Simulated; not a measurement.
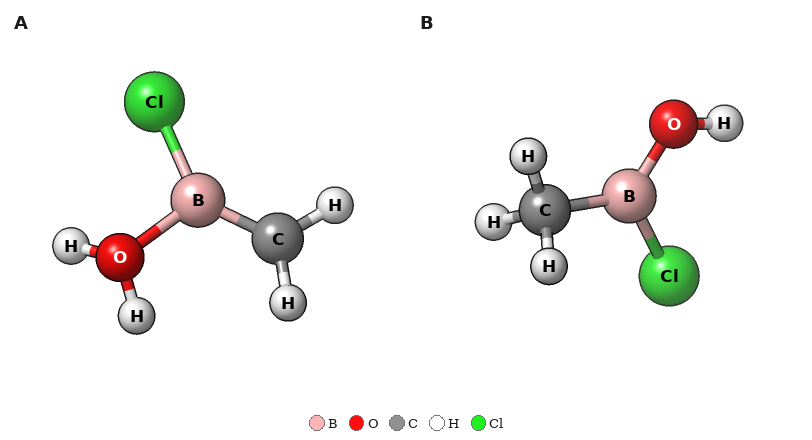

2 stationary structures of one formula. Geometries: PBE0-D4/def2-TZVP. Electronic energies: CCSD(T)/CBS (MP2 limit from def2-TZVPP and def2-QZVPP plus CCSD(T) − MP2), without zero-point energy. Each is one conformer, not always the lowest.

**Which structure is the most stable?**

B is lowest (Cs, a minimum); A lies 298.3 kJ/mol above it (C1, a minimum).
